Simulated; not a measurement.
**Slab bands of 1T-BiTeI, 2 layers**

Wanted: the bands of 1T-BiTeI, 2 layers, and its levels against the vacuum.

Main program and level: unnamed code; plane-wave DFT, PBE-D3(BJ), built-in PAW, in the first sound run; inputs show where later runs differ.

## 1. Set-up

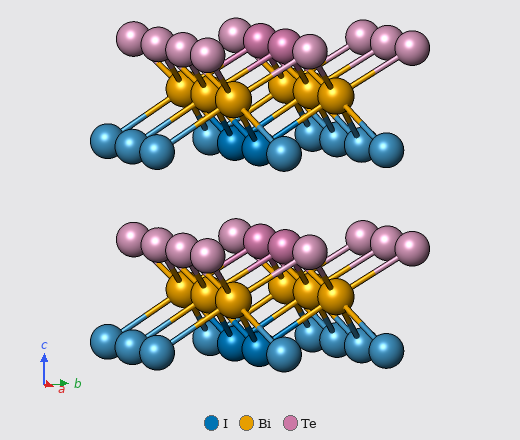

The starting structure, seen from the side, with the c axis up (iodine blue, bismuth orange, tellurium pink). 2×1×1 cells are drawn. Some periodic images of atoms are drawn too.

The cell holds 6 atoms: 2 I, 2 Bi and 2 Te. Cell: a = 4.377 Å, b = 4.377 Å, c = 50.551 Å, α = 90.0°, β = 90.0°, γ = 120.0°. Vacuum lies along c.

## 2. Relaxation

The starting cell is a guess, so the in-plane lattice and the atoms are relaxed first, with the slab cut off from its images along the normal.

input.yaml

```yaml
crystal:
  lattice:
    - [4.37725, 0.0, 0.0]
    - [-2.188625, 3.7908096987, 0.0]
    - [0.0, 0.0, 50.5512962755]
  atoms:
    - { symbol: I, position: [0.6666666667, 0.3333333333, 0.4035504824] }
    - { symbol: Bi, position: [0.0, 0.0, 0.4368841988] }
    - { symbol: Te, position: [0.3333333333, 0.6666666667, 0.4673598874] }
    - { symbol: I, position: [0.6666666667, 0.3333333333, 0.5326401126] }
    - { symbol: Bi, position: [0.0, 0.0, 0.5659738289] }
    - { symbol: Te, position: [0.3333333333, 0.6666666667, 0.5964495176] }
  periodic: [true, true, false]
kpoints:
  mp_grid: { grid: [12, 12, 1] }
hamiltonian:
  xc: pbe
  dispersion: d3bj
scf:
  occupations: { method: fermi_dirac, width: 0.1 }
  convergence: { dr2_threshold: 1.0e-09 }
relax:
  f_tol: 0.01
  max_steps: 60
  cell: {}
output:
  write_potential: true
  write_density: true
  volumetric_format: npy
```

The run is started by

```bash
$ dft run input.yaml --threads 4 --pin off --max-ram 6144MiB --backend cpu --events-out ev --progress --plain --runs-dir out
```

Numbers of over 12 decimals in the logs are rounded to 6 here.

Log:

```text
Warning: relax.cell: scf.convergence.dr2_threshold = 1e-9 eV is looser than the 1.53801312983e-10 eV advised for a relaxation that steers and ends on the stress (1e-10 eV for each atom of the cell: 6, times the square of relax.cell.stress_2d_tol = 0.05 N/m over 19.8 Å (the atoms' height at the walk's start and 5 Å past either face), 2.531e-2 GPa, over a crystal's default 0.05). What an SCF threshold leaves in a stress goes as its square root, and in the free energy as the threshold itself, and one threshold admits the most on a small cell: [figures from the program's tests cut] Set scf.convergence.dr2_threshold to 1.53801312983e-10 eV or tighter. [rest of the remark cut]
Engine: dft, aarch64-unknown-linux-gnu
Pseudopotentials: kind: paw
Pseudopotential: I, paw, valence charge 17, recommended cutoff 420 eV (normal), I.paw
Pseudopotential: Bi, paw, valence charge 15, recommended cutoff 420 eV (normal), Bi.paw
Pseudopotential: Te, paw, valence charge 16, recommended cutoff 420 eV (normal), Te.paw
Functional definition: PBE
  parameter kappa = 0.804
  parameter beta = 0.066725
  exchange = pbe_x(kappa = kappa, mu = beta*pi^2/3)
  correlation = pbe_c(beta = beta)
Crystal: 6 atoms, lattice volume = 838.814 Å³
Basis set: ecut = 420 eV, 16555 PW (Γ), exchange–correlation on 60×60×720 points (8 copies of the dense FFT grid, shifted against one another)
Bands: 58, of which v1, the nominal top of the filled ones, is band 48 counted from 1 (47 counted from 0)
Symmetry: 6 space group operations
Space group: P3m1 (ITA 156), of the structure as read, at distance tolerance 9.4e-5 Å
k-points: 19 of 144 (time reversal used)
Non-local potential: I, projectors of the file, l = 0: 2, l = 1: 2, l = 2: 2, l = 3: 2
Non-local potential: Bi, projectors of the file, l = 0: 2, l = 1: 2, l = 2: 2, l = 3: 2
Non-local potential: Te, projectors of the file, l = 0: 2, l = 1: 2, l = 2: 2, l = 3: 2
PAW form: soft (Blöchl's): semilocal exchange-correlation on the pseudo side does not see the compensation charge
PAW one-centre angular grid: I, 590 points (default); XC on 64 Gauss nodes
PAW one-centre angular grid: Bi, 590 points (default); XC on 64 Gauss nodes
PAW one-centre angular grid: Te, 590 points (default); XC on 64 Gauss nodes
Initial density: superposition of atomic densities (neutral atoms: chi_scale 0, normalization atom), corrected by the library's trained network
Initial wavefunctions: pseudopotential atomic-orbital guess
Functional: x = pbe(κ = 0.804, μ = 0.219515), c = pbe(β = 0.066725)
SCF iter   1: F=—  HF=-53782.107556 eV  |F-HF|=—  |Δ(HF+E_count)|=         —  Δρ=1.20e-3  dr2=3.84e-1  ethr=1.77e-3  ⟨swp⟩=19.8  Hψ=7552  notcnv=0
preconditioner: auto → Resta (q_TF=auto, 1.901 Å⁻¹)  ε∞=1.7  [insulator: Δε(μ)=0.743 eV  Ē_g=9.262 eV  σ=0.100 eV  W_gap=0.87  n_scr=120 (ndim 8)  ℏωp=7.7 eV  f_vac=0.733  D(μ)=0.04/eV (n_scr^D=0)  ε∞_Penn≈1.7  vacuum switching on, ρ_ref=6.2e-3 e/Å³]
SCF iter   2: F=—  HF=-53782.272611 eV  |F-HF|=—  |Δ(HF+E_count)|=   1.65e-1  Δρ=3.82e-3  dr2=2.63e0  ethr=4.00e-4  ⟨swp⟩=6.1  Hψ=2515  notcnv=0  defer=34  recentre
preconditioner: auto → LDOS  [insulator: Δε(μ)=0.361 eV  Ē_g=9.207 eV  σ=0.100 eV  W_gap=0.68  n_scr=120 (ndim 8)  ℏωp=7.7 eV  f_vac=0.732  D(μ)=0.49/eV (n_scr^D=4)  ε∞_Penn≈1.7  β→1.0]
SCF iter   3: F=—  HF=-53782.077971 eV  |F-HF|=—  |Δ(HF+E_count)|=   1.95e-1  Δρ=4.91e-4  dr2=5.52e-2  ethr=4.00e-4  ⟨swp⟩=5.5  Hψ=2684  notcnv=0  defer=27
SCF iter   4: F=—  HF=-53782.074161 eV  |F-HF|=—  |Δ(HF+E_count)|=   3.81e-3  Δρ=2.46e-4  dr2=5.72e-3  ethr=5.75e-5  ⟨swp⟩=2.2  Hψ=1544  notcnv=0  defer=27
SCF iter   5: F=—  HF=-53782.074084 eV  |F-HF|=—  |Δ(HF+E_count)|=   7.77e-5  Δρ=2.10e-4  dr2=4.15e-3  ethr=5.96e-6  ⟨swp⟩=2.5  Hψ=1539  notcnv=0  defer=27
SCF iter   6: F=—  HF=-53782.073731 eV  |F-HF|=—  |Δ(HF+E_count)|=   3.53e-4  Δρ=1.14e-4  dr2=1.26e-4  ethr=4.33e-6  ⟨swp⟩=1.8  Hψ=1198  notcnv=0  defer=27
SCF iter   7: F=—  HF=-53782.073822 eV  |F-HF|=—  |Δ(HF+E_count)|=   9.13e-5  Δρ=6.49e-5  dr2=6.24e-5  ethr=1.32e-7  ⟨swp⟩=3.0  Hψ=2391  notcnv=0  defer=27
SCF iter   8: F=—  HF=-53782.073825 eV  |F-HF|=—  |Δ(HF+E_count)|=   3.06e-6  Δρ=3.10e-5  dr2=2.20e-5  ethr=6.50e-8  ⟨swp⟩=2.2  Hψ=1836  notcnv=0  defer=27
SCF iter   9: F=—  HF=-53782.073820 eV  |F-HF|=—  |Δ(HF+E_count)|=   5.74e-6  Δρ=1.33e-5  dr2=2.91e-6  ethr=2.29e-8  ⟨swp⟩=3.0  Hψ=2184  notcnv=0  defer=27
SCF iter  10: F=—  HF=-53782.073971 eV  |F-HF|=—  |Δ(HF+E_count)|=   1.51e-4  Δρ=3.67e-6  dr2=2.60e-7  ethr=3.04e-9  ⟨swp⟩=3.0  Hψ=2313  notcnv=0  defer=27
SCF iter  11: F=—  HF=-53782.073971 eV  |F-HF|=—  |Δ(HF+E_count)|=   3.23e-8  Δρ=9.44e-7  dr2=1.05e-8  ethr=2.71e-10  ⟨swp⟩=3.0  Hψ=2123  notcnv=0  defer=27
SCF iter  12: F=-53782.073971 eV  HF=-53782.073971 eV  |F-HF|=3.62e-9  |Δ(HF+E_count)|=  4.66e-10  Δρ=3.33e-7  dr2=7.24e-10  ethr=1.04e-12  ⟨swp⟩=10.0  Hψ=9251  notcnv=0
SCF 1 converged in 12 iterations: F = -53782.073971 eV  dr2 = 7.24e-10
  greatest PAW one-centre occupation: 0.999 electrons in one spin orbital (limit 2), on the I atom at site 3 (counted from 0), in its partial waves of l = 2
relax step   1: F+E_penalty+E_count = -53782.07397085 eV  Δ(F+E_penalty+E_count) = +0.000e0 eV  max|allowed force component| = 1.884e0 eV/Å  Δτ_max = 0.0000 Å  P = +7.213 N/m  Ω = 838.814 Å³  fix = [c, alpha, beta]  reactions: c +0.000 N/m  (12 SCF iters, accepted)
Crystal: 6 atoms, lattice volume = 850.381 Å³
Basis set: ecut = 420 eV, 16747 PW (Γ), exchange–correlation on 60×60×720 points (8 copies of the dense FFT grid, shifted against one another)
Initial density: handed on by an earlier stage of this run
Initial wavefunctions: those handed on with the density
iter 1 solved again at ethr=3.37e-4 eV; its pass at ethr=3.10e-3 eV (dr2=3.24e-1 eV) is discarded
SCF iter   1: F=—  HF=-53782.888047 eV  |F-HF|=—  |Δ(HF+E_count)|=         —  Δρ=2.56e-3  dr2=3.27e-1  ethr=3.37e-4  ⟨swp⟩=2.0  Hψ=6612  notcnv=0
preconditioner: auto → Resta (q_TF=auto, 1.897 Å⁻¹)  ε∞=1.7  [insulator: Δε(μ)=1.105 eV  Ē_g=8.958 eV  σ=0.100 eV  W_gap=0.98  n_scr=120 (ndim 8)  ℏωp=7.6 eV  f_vac=0.726  D(μ)=0.01/eV (n_scr^D=0)  ε∞_Penn≈1.7  vacuum switching on, ρ_ref=5.8e-3 e/Å³]
SCF iter   2: F=—  HF=-53783.037025 eV  |F-HF|=—  |Δ(HF+E_count)|=   1.49e-1  Δρ=3.72e-3  dr2=2.57e0  ethr=3.37e-4  ⟨swp⟩=6.5  Hψ=3243  notcnv=0  defer=15  recentre
preconditioner: auto → LDOS  [insulator: Δε(μ)=0.586 eV  Ē_g=8.796 eV  σ=0.100 eV  W_gap=0.84  n_scr=120 (ndim 8)  ℏωp=7.6 eV  f_vac=0.726  D(μ)=0.12/eV (n_scr^D=2)  ε∞_Penn≈1.8  β→1.0]
[...]
SCF iter  11: F=—  HF=-53782.951375 eV  |F-HF|=—  |Δ(HF+E_count)|=   4.89e-8  Δρ=5.57e-7  dr2=4.25e-9  ethr=2.46e-11  ⟨swp⟩=3.1  Hψ=2298  notcnv=0  defer=13
SCF iter  12: F=—  HF=-53782.951375 eV  |F-HF|=—  |Δ(HF+E_count)|=   1.37e-9  Δρ=1.91e-7  dr2=1.84e-9  ethr=1.04e-12  ⟨swp⟩=12.0  Hψ=8173  notcnv=0
SCF iter  13: F=-53782.951375 eV  HF=-53782.951375 eV  |F-HF|=5.24e-10  |Δ(HF+E_count)|=  9.60e-10  Δρ=1.02e-7  dr2=4.99e-10  ethr=1.04e-12  ⟨swp⟩=10.0  Hψ=6421  notcnv=0
SCF 3 converged in 13 iterations: F = -53782.951375 eV  dr2 = 4.99e-10
relax step   3: F+E_penalty+E_count = -53782.95137473 eV  Δ(F+E_penalty+E_count) = -9.565e-2 eV  max|allowed force component| = 1.351e-1 eV/Å  Δτ_max = 0.1984 Å  P = -0.172 N/m  Ω = 837.243 Å³  energy of the carried Pulay correction = +6.611e-5 eV  fix = [c, alpha, beta]  reactions: c -0.000 N/m  (13 SCF iters, accepted)
[...]
relax step   4: F+E_penalty+E_count = -53782.96100108 eV  Δ(F+E_penalty+E_count) = -9.626e-3 eV  max|allowed force component| = 3.147e-2 eV/Å  Δτ_max = 0.0971 Å  P = -0.182 N/m  Ω = 828.813 Å³  energy of the carried Pulay correction = +4.229e-4 eV  fix = [c, alpha, beta]  reactions: c -0.000 N/m  (12 SCF iters, accepted)
[...]
relax step   5: F+E_penalty+E_count = -53782.96158625 eV  Δ(F+E_penalty+E_count) = -5.852e-4 eV  max|allowed force component| = 1.064e-2 eV/Å  Δτ_max = 0.0180 Å  P = -0.068 N/m  Ω = 826.524 Å³  energy of the carried Pulay correction = +5.204e-4 eV  fix = [c, alpha, beta]  reactions: c -0.000 N/m  (10 SCF iters, accepted)
[...]
relax step   6: F+E_penalty+E_count = -53782.96167682 eV  Δ(F+E_penalty+E_count) = -9.057e-5 eV  max|allowed force component| = 1.642e-3 eV/Å  Δτ_max = 0.0030 Å  P = +0.003 N/m  Ω = 825.565 Å³  energy of the carried Pulay correction = +5.613e-4 eV  fix = [c, alpha, beta]  reactions: c +0.000 N/m  (8 SCF iters, accepted)
Initial wavefunctions: pseudopotential atomic-orbital guess (no wavefunctions were taken with the density)
iter 1 solved again at ethr=3.09e-6 eV; its pass at ethr=3.10e-3 eV (dr2=2.96e-3 eV) is discarded
SCF iter   1: F=—  HF=-53782.960993 eV  |F-HF|=—  |Δ(HF+E_count)|=         —  Δρ=9.09e-6  dr2=1.64e-7  ethr=3.09e-6  ⟨swp⟩=4.5  Hψ=10159  notcnv=0
eigensolver tolerance schedule: the retry pair's looser diagonalisation over-reported the residual by 18080.70 of it (diagonalisation noise at an unbounded share of the residual, at the tolerance the schedule requests for it); recorded, not acted on — ethr = c·dr2/N_el stays at c = 1.0e-1
preconditioner: auto → Resta (q_TF=auto, 1.906 Å⁻¹)  ε∞=1.8  [insulator: Δε(μ)=1.235 eV  Ē_g=8.813 eV  σ=0.100 eV  W_gap=0.99  n_scr=120 (ndim 8)  ℏωp=7.8 eV  f_vac=0.714  D(μ)=0.00/eV (n_scr^D=0)  ε∞_Penn≈1.8  vacuum switching on, ρ_ref=5.6e-3 e/Å³]
SCF iter   2: F=—  HF=-53782.961151 eV  |F-HF|=—  |Δ(HF+E_count)|=   1.58e-4  Δρ=4.22e-6  dr2=5.15e-8  ethr=1.71e-10  ⟨swp⟩=5.9  Hψ=4247  notcnv=0
SCF iter   3: F=—  HF=-53782.961151 eV  |F-HF|=—  |Δ(HF+E_count)|=   2.52e-8  Δρ=1.91e-6  dr2=1.57e-7  ethr=5.37e-11  ⟨swp⟩=2.9  Hψ=2154  notcnv=0
SCF iter   4: F=—  HF=-53782.961151 eV  |F-HF|=—  |Δ(HF+E_count)|=   2.85e-8  Δρ=1.73e-6  dr2=4.51e-7  ethr=5.37e-11  ⟨swp⟩=3.0  Hψ=1934  notcnv=0  recentre
SCF iter   5: F=—  HF=-53782.961151 eV  |F-HF|=—  |Δ(HF+E_count)|=   3.22e-8  Δρ=4.87e-7  dr2=7.08e-9  ethr=5.37e-11  ⟨swp⟩=2.4  Hψ=1368  notcnv=0
SCF iter   6: F=—  HF=-53782.961151 eV  |F-HF|=—  |Δ(HF+E_count)|=  2.33e-10  Δρ=3.62e-7  dr2=4.06e-9  ethr=7.37e-12  ⟨swp⟩=2.2  Hψ=1432  notcnv=0
SCF iter   7: F=-53782.961151 eV  HF=-53782.961151 eV  |F-HF|=1.09e-9  |Δ(HF+E_count)|=  2.04e-10  Δρ=1.98e-7  dr2=5.14e-10  ethr=1.04e-12  ⟨swp⟩=18.4  Hψ=8585  notcnv=0
SCF 7 converged in 7 iterations: F = -53782.961151 eV  dr2 = 5.14e-10
relax step   7: F+E_penalty+E_count = -53782.96115120 eV  Δ(F+E_penalty+E_count) = +5.256e-4 eV  max|allowed force component| = 1.662e-3 eV/Å  Δτ_max = 0.0000 Å  P = +0.002 N/m  Ω = 825.565 Å³  fix = [c, alpha, beta]  reactions: c +0.000 N/m  stress off target by 1.55e-3 N/m on what of the cell is left free  SCF on the basis re-selected at this cell (its energy is not comparable with the rows above)  (7 SCF iters)
basis re-selected at this cell: Δ(F+E_penalty+E_count) = +5.256e-4 eV, ΔP = -0.002 N/m vs the last step (what re-selecting the basis moved, of the pressure what is left beyond the Pulay correction that the steps carried, after the strain that the cell walked since its last selection, with what the two solves' SCF thresholds leave and, on support functions, any second-order correction that the steps lacked; it is no m [...]
WARN: The output density's exchange-correlation potential varies sharply where the density is thin. Do not read a vacuum level from v_tot or v_xc, or from such a field of the output density. On a cell that repeats whose density bears no net charge and no dipole along the vacuum's axis use v_es (v_loc + v_h of the components); under efield.dipole_correction with no amplitude use v_es + v_field, which holds any externa [...]
SCF converged after 7 iterations
Free energy (F): -53782.961151 eV
Harris-Foulkes:  -53782.961151 eV  (|F-HF|=1.09e-9)
Internal energy: -53782.960788 eV  (E = F + TS)
E sigma→0 (E₀):  -53782.960970 eV
Entropy (-TS):   -0.000363 eV (-0.061 meV/atom)
Fermi energy:    -4.755584 eV
--- Per-component energies (eV) ---
  E_band       = -2768.128519
  E_kinetic    = 1339.816256
  E_local      = -430519.944973  (includes V_loc(G=0)·N_el)
  E_nonlocal   = 320.174813
  E_hartree    = 214504.083738
  E_xc         = -807.690405
  E_vxc        = -753.836953  (∫ρ·V_xc dr)
  E_paw        = -40281.296306  (= ΣΔE_a)
  E_vpaw       = -2162.496925  (= ΣTr[D̂ρ^β])
  E_aug_tail   = -0.001250  (compensation charges beyond the density's cutoff)
  E_ewald      = 201663.866915
  E_disp       = -1.969576  (pairwise vdW)
  E_smearing   = -0.000363  (= −TS)
  E_closure    = -0.000000  (closes the sum)
  Σ components = -53782.961151   (vs F -53782.961151, Δ=0.00e0)
--- Forces (eV/Å), atoms counted from 1 ---
  atom   1  I      0.00000000     0.00000000    -0.00133782
  atom   2  Bi     0.00000000     0.00000000     0.00094300
  atom   3  Te     0.00000000    -0.00000000    -0.00002261
  atom   4  I      0.00000000     0.00000000    -0.00166156
  atom   5  Bi     0.00000000     0.00000000     0.00137456
  atom   6  Te     0.00000000    -0.00000000     0.00070542
  max |Σ_I F_I| component: 1.00e-6 eV/Å
--- 2D stress c σ (N/m, compression-positive) ---
        0.001547      -0.000000       0.000000
       -0.000000       0.001547      -0.000000
        0.000000      -0.000000       0.000000
  P = ½ c Tr σ = 0.0015 N/m
--- Band table (eV; the first three rows and the last of 19) ---
  k-point 0: bands = [... 44 lower, -6.3539, -5.9335, -5.9335, -5.6580, -4.2402, -3.8518, -3.6825, -3.6825, ... 6 higher]
  k-point 1: bands = [... 44 lower, -6.3142, -5.9814, -5.9349, -5.4913, -4.0579, -3.6784, -3.5727, -3.5154, ... 6 higher]
  k-point 2: bands = [... 44 lower, -6.4042, -6.0051, -5.9767, -5.5476, -3.9289, -3.4024, -3.3211, -3.0925, ... 6 higher]
  k-point 18: bands = [... 44 lower, -6.6818, -6.6472, -6.5081, -6.0466, -3.3053, -2.7805, -2.4259, -2.3860, ... 6 higher]
  the weakly bound empty levels are not read free of the cell's end (no_gap_told)
--- Relaxed structure (6 steps of the walk, 6 accepted, 1 SCFs on fresh bases) ---
  F+E_penalty+E_count = -53782.96115120 eV   max|allowed force component| = 1.662e-3 eV/Å   (the final SCF, on the basis selected at the relaxed cell)
  cell:  # Å, volume = 825.5653 Å³
    - [4.342544, 0, 0]
    - [-2.171272, 3.760754, 0]
    - [0, 0, 50.5512962755]
  atoms:
    - { symbol: I, position: [0.666667, 0.333333, 0.393545] }
    - { symbol: Bi, position: [0, 0, 0.434746] }
    - { symbol: Te, position: [0.333333, 0.666667, 0.468967] }
    - { symbol: I, position: [0.666667, 0.333333, 0.529689] }
    - { symbol: Bi, position: [0, 0, 0.570863] }
    - { symbol: Te, position: [0.333333, 0.666667, 0.605048] }
```

The job ended after 3.2 min (4 threads of Arm Neoverse V2, shared host; peak memory 1.8 GiB; 13 min of CPU time).

Relaxation path:

```tsv
step	energy less that of the first step (eV)	largest force component (eV/Å)	volume (Å³)
1	0.0000	1.8837	838.81
2	-0.7818	0.5765	850.38
3	-0.8774	0.1351	837.24
4	-0.8870	0.0315	828.81
5	-0.8876	0.0106	826.52
6	-0.8877	0.0016	825.57
7*	-0.8872	0.0017	825.57
```

Relaxation steps marked * repeat the geometry before them on a plane-wave basis chosen anew for their cell, so energy and pressure can jump there.

The run keeps the 6 symmetry operations that it works with, so distortions that break them were not tested.

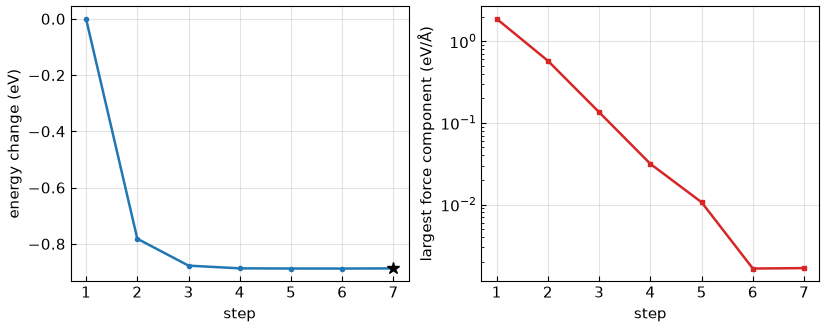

Energy and largest force along the relaxation. Stars mark steps on a basis chosen anew.

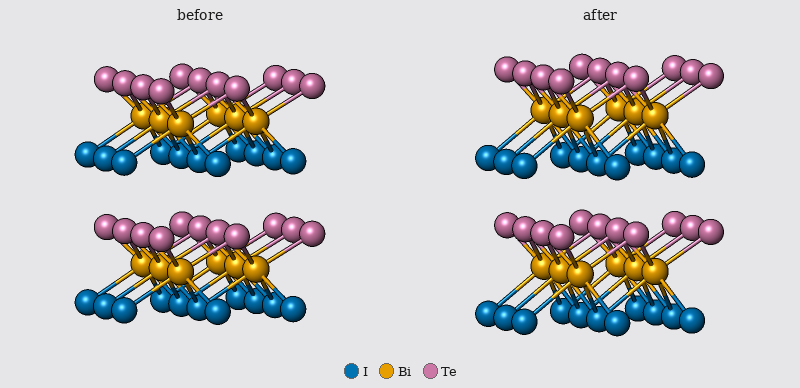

Before and after, at one scale.

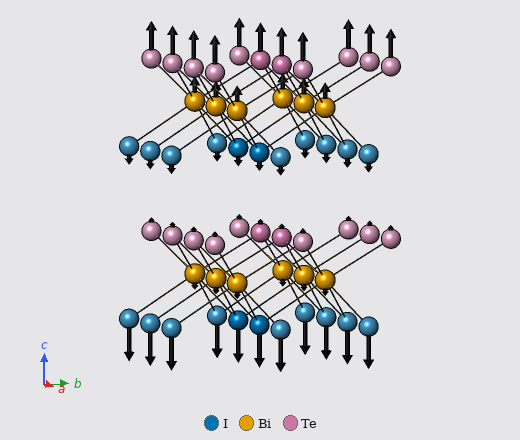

Displacements in the relaxation, exaggerated, measured against the changing cell; the longest in the cell stands for 0.51 Å. 2×1×1 cells are drawn. Some periodic images of atoms are drawn too.

```tsv
cell as run	before	after	change
a (Å)	4.377	4.343	-0.8 %
b (Å)	4.377	4.343	-0.8 %
```

The atoms that moved most (Å, along periodic axes as changes of fractional coordinates times the final cell, across vacuum about the mean position):

```tsv
atom	dx	dy	dz	length
I1	0.000	0.000	-0.506	0.506
Te6	0.000	0.000	0.435	0.435
Bi5	0.000	0.000	0.247	0.247
I4	0.000	0.000	-0.149	0.149
Bi2	0.000	0.000	-0.108	0.108
Te3	0.000	0.000	0.081	0.081
```

The relaxed structure:

```xyz
6
Lattice="4.3425 0.0000 0.0000 -2.1713 3.7608 0.0000 0.0000 0.0000 50.5513" Properties=species:S:1:pos:R:3
I     2.1713    1.2536   19.8942
Bi    0.0000    0.0000   21.9770
Te    0.0000    2.5072   23.7069
I     2.1713    1.2536   26.7765
Bi    0.0000    0.0000   28.8579
Te    0.0000    2.5072   30.5860
```

Numbers from this step:

* energy at zero smearing: -53782.9610 eV

The lattice constant a goes from 4.377 to 4.343 Å.

(Continued in part 2 of 3.)

[Logs are printed without paths, hosts, clocks, repeated set-up lines and the standing remarks that a program may print on its own settings, such as how far it seeks lower states.]

[Hosts, paths, dates, database ids (printed as entryN), source tags and the programs' standing remarks are cut or masked in the printed files.]

[Maps of the electrostatic potential energy from the program leave out the sawtooth potential of an applied field or a dipole correction, so their vacuum need not be flat; planar profiles and work functions include it.]
